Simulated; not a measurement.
Consider CBClO (SMILES O=C=BCl) (triplet).

The calculation's input:

```
crystal:
  periodic: [false, false, false]
  atoms:
    - {symbol: C, position_ang: [0.000000, 0.000000, -0.819518]}
    - {symbol: B, position_ang: [0.000000, 0.000000, 0.564508]}
    - {symbol: Cl, position_ang: [0.000000, 0.000000, 2.250630]}
    - {symbol: O, position_ang: [0.000000, 0.000000, -1.995620]}
basis:
  gaussian: {orbitals: def2-TZVPD}
output: {forces: true, orbitals: {seedname: orbitals}}
hamiltonian: {xc: pbe0}
magnetization: {spin_polarized: true, initial_magnetization: 2}
```

Run with:

```sh
dft run input.yaml --threads 2 --pin off --max-ram 4350MiB --events-out events.jsonl --progress --plain --runs-dir runs
```

Geometry: B3LYP-D4/def2-TZVP.

All numbers below come from isolated molecule in a Gaussian basis; Kohn-Sham density functional theory, functional PBE0.

Question: What can the converged electron density, electron localisation function and spin density tell about the bonding?

Answer: C–O (1.18 Å): the density is about 3.6 e/Å³ at the midpoint; the ELF peaks at about 0.85 between the atoms (a short, multiple covalent bond).
C–B (1.38 Å): the density is about 1.8 e/Å³ at the midpoint; the ELF peaks at about 0.90 between the atoms: a covalent bond.
B–Cl (1.69 Å): the density is about 1.5 e/Å³ at the midpoint; the ELF peaks at about 0.90 between the atoms: a polar covalent bond.
The unpaired spin (2 electrons) lies mostly on B2 (about 0.8), C1 (about 0.5), O4 (about 0.5) and Cl3 (about 0.2), in electrons by Hirshfeld's partition.

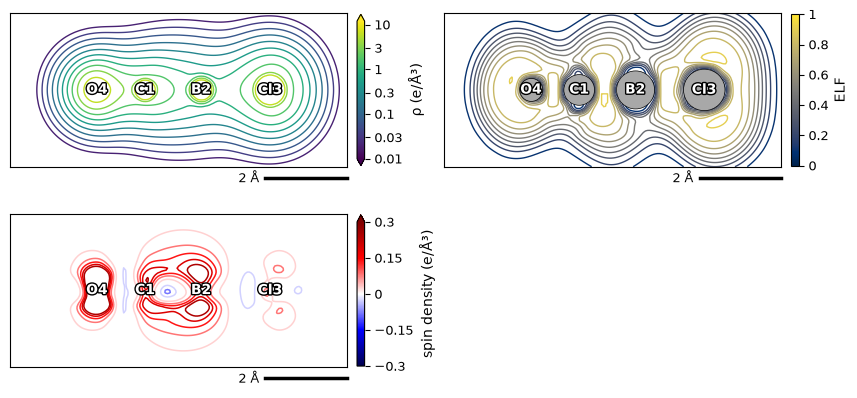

Computed electron density, electron localisation function and spin density on a plane that holds the molecular axis, in this order. Grey discs cover the atomic cores in the ELF map. 

The run behind this (4 atoms in its input) took 3.9 s of wall time on 2 threads of Arm Neoverse V1. The host was shared, and the program was a development build.
